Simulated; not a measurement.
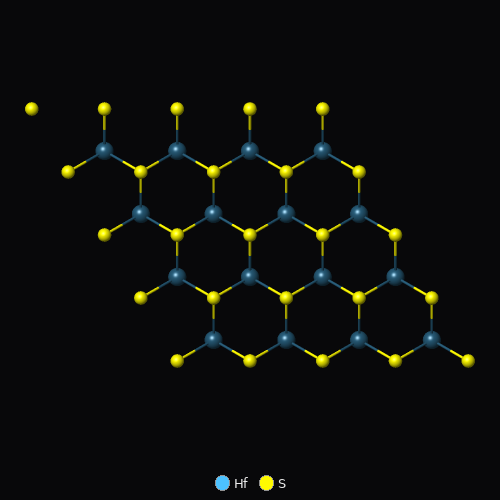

The system is S on a two-dimensional sheet of HfS₂ of the 1H type (12 atoms of substrate and one adsorbate in a 2 × 2 cell); the picture shows it without the atoms that are moved over the map. S is moved over the surface cell; relaxed at each place: the height of the adsorbate's atoms; substrate rigid; the origin of the map has the adsorbate above S5. Places are given modulo a cell vector. The map is drawn in real space over the plane of the surface. The grid has 6 × 6 points; 10 points were computed and 26 follow by symmetry. Places are given in fractions of the 1 × 1 surface cell. Energies: eV, counted from the lowest grid point. The relaxed height changes by up to 1.2 Å between neighbouring points. These are results of an electronic-structure code, DFT PBE+D3(BJ), scalar-relativistic, plane waves, PAW, not measurements. Settings: cutoff 420 eV, k-mesh 6×6×1, gaussian smearing 0.05 eV, spin-polarised.

Range: position of S13 along the first surface vector from 0.000 to 0.833; position of S13 along the second surface vector from 0.000 to 0.833.

**What will the energy surface look like?**

The lowest grid point is at the top site over a surface S atom, (0/6, 0/6) of the cell vectors. The highest grid point, a threefold hollow, (2/6, 4/6) of the cell vectors, lies 2.97 eV above the lowest. At the lowest point the adsorbate has 1 S at 1.95 Å as nearest neighbours, at the highest 3 S at 2.05 Å. Its relaxed height above the top atom is 1.95 Å at the lowest and 0.27 Å at the highest point.

```csv
"second ↓, first →",0/6,1/6,2/6,3/6,4/6,5/6
5/6,0.10,0.42,1.32,1.32,0.42,0.10
4/6,0.45,1.32,2.97,1.32,0.45,0.23
3/6,0.88,1.32,1.32,0.88,0.59,0.59
2/6,0.45,0.42,0.45,0.59,1.07,0.59
1/6,0.10,0.10,0.23,0.59,0.59,0.23
0/6,0.00,0.10,0.45,0.88,0.45,0.10
```

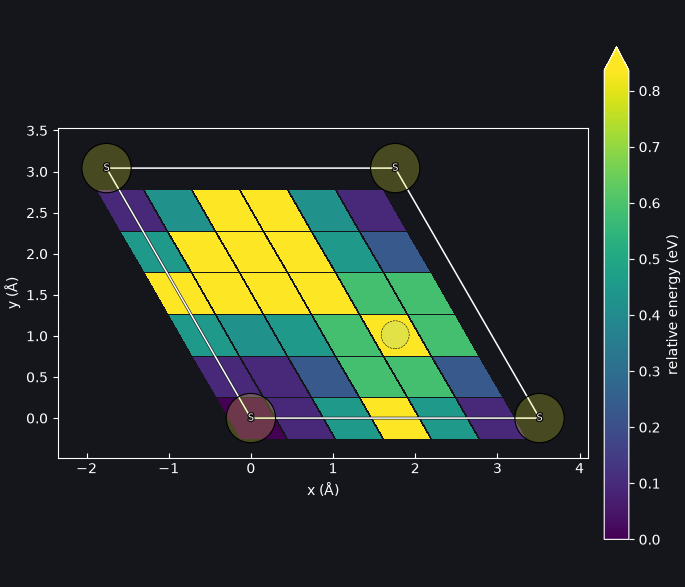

The picture shows one coloured cell a grid point, labelled circles for the atoms of the top layer and small ones for the second layer, the outline of one cell of the plane, one colour for all values above the top of the scale.

Each point was launched as `dft run input.yaml --threads 2 --pin off --max-ram 6144MiB --backend cpu --events-out ev --progress --plain --runs-dir out`. Time for the 10 points that were run: 28 min on 2 threads of AMD EPYC 9R45 96-Core Processor (Zen 5) (shared host).

PAW datasets: the set soft_1.
